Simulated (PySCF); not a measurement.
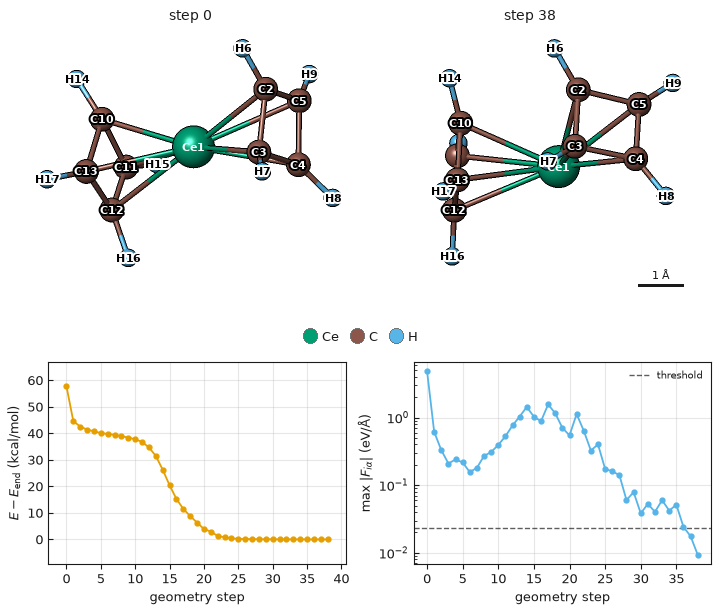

First and last geometry of a relaxation of C₈H₈Ce, with the history of the run. A ball-and-stick model, seen at a tilt.

The start is a saddle point found before, displaced along its imaginary mode.

Method: RKS r2SCAN, Ce lcecp-2-SVP with ECP46, C def2-SVP, H def2-SVP; non-relativistic Hamiltonian with scalar-relativistic core potentials; density fitting (PySCF). 

Did the run converge, and what did it change?

Answer. It converged. The atom that moves furthest after the best rigid fit is H17 (1.45 Å). By element the largest moves are H 1.45 Å, Ce 1.06 Å, C 0.95 Å. Among the contacts that change: Ce1–C2 2.644 → 2.431 Å, C2–C5 1.333 → 1.469 Å, C3–C4 1.583 → 1.468 Å, C10–C13 1.581 → 1.476 Å. Among the angles between lasting bonds that change: Ce1–C4–H8 135.3° → 117.3°, Ce1–C2–H6 108.5° → 126.2°, Ce1–C3–H7 142.5° → 126.3°. Over 38 geometry steps the energy falls by 57.8 kcal/mol. The largest force component goes from 4.9 to 0.0093 eV/Å. The run took 9.3 min on 4 threads of Arm Neoverse V1 (shared host), peak memory 3.8 GiB.
